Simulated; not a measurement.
# Where Se sits on Ti(0001)

Se atoms on one face of a Ti(0001) slab of four planes, one for every nine atoms of the outermost plane. The atoms were relaxed with PBE. Deeper planes are drawn paler.

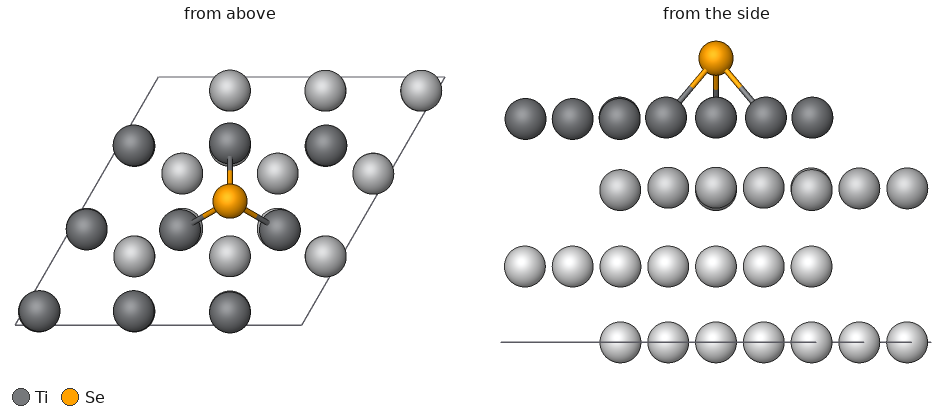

Each Se sits in a hollow between three atoms, 1.85 Å above the outermost plane of Ti, with Se–Ti distances of 2.55 Å. No atom of the second plane lies below it, which makes it the fcc hollow. Whether another site would be lower in energy isn't told by this run.

Cost of the run (relaxation of atoms, PBE, Ti36Se, 37 atoms, k-mesh 4×4×1, cutoff 420 eV): 16 min of wall time on 4 threads of Arm Neoverse V1, shared host.
